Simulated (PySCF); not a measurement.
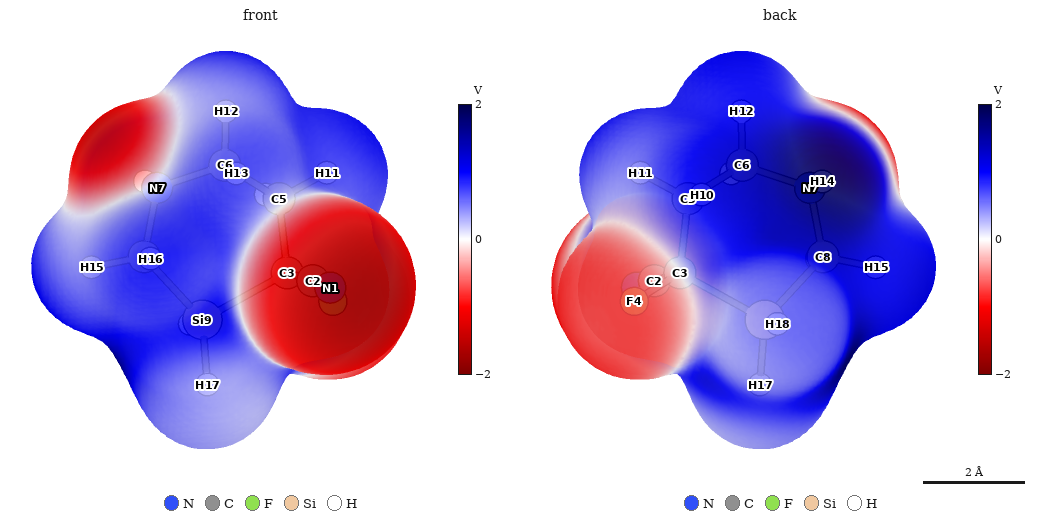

C5H9FN2Si. The electrostatic potential painted on the density surface at 0.002 e/bohr³, seen from the front and from behind; red is negative and blue positive.

Geometry: GFN2-xTB.

The calculation used PySCF 2.14.0, PBE0/pcSseg-1, SCF density, gas phase, non-relativistic.

Input

```
{"job": {"kind": "nmr", "xc": "PBE0", "basis": "pcSseg-1"}, "charge": 0, "multiplicity": 1}
N     -1.700194     1.096633     2.361450
C     -1.489601     0.926794     1.249516
C     -1.149838     0.721301    -0.133495
F     -2.113989     1.352779    -0.933712
C     -1.137691    -0.771343    -0.467027
C     -0.014367    -1.512426     0.276730
N      1.330743    -1.166288    -0.121470
C      1.737626     0.188126     0.234109
Si     0.580057     1.526914    -0.498251
H     -1.000148    -0.878186    -1.546929
H     -2.102843    -1.213584    -0.206397
H     -0.135922    -2.586565     0.110277
H     -0.103158    -1.325015     1.351619
H      1.449599    -1.318997    -1.118213
H      2.770445     0.317489    -0.091558
H      1.743470     0.242601     1.327078
H      0.655813     2.828044     0.153888
H      0.671238     1.578042    -1.959273
```

Launched as:

```sh
OMP_NUM_THREADS=1 python probes_run.py task.json out
```

Where is the surface potential most negative and most positive?

Answer. The most negative region (about −1.7 V) lies over N1, the most positive (about +1.8 V) over Si9 and H14. N1 is a likely acceptor of a hydrogen bond.

What dipole moment does the calculation give?

Answer. Its dipole moment is 4.05 D.

The PBE0/pcSseg-1 NMR shielding run behind this (18 atoms in its input) needed 2.2 min of wall time on one thread of Intel Xeon at 2.5 GHz, with a peak memory of 0.9 GiB. The host was shared with other jobs, which can slow a run.
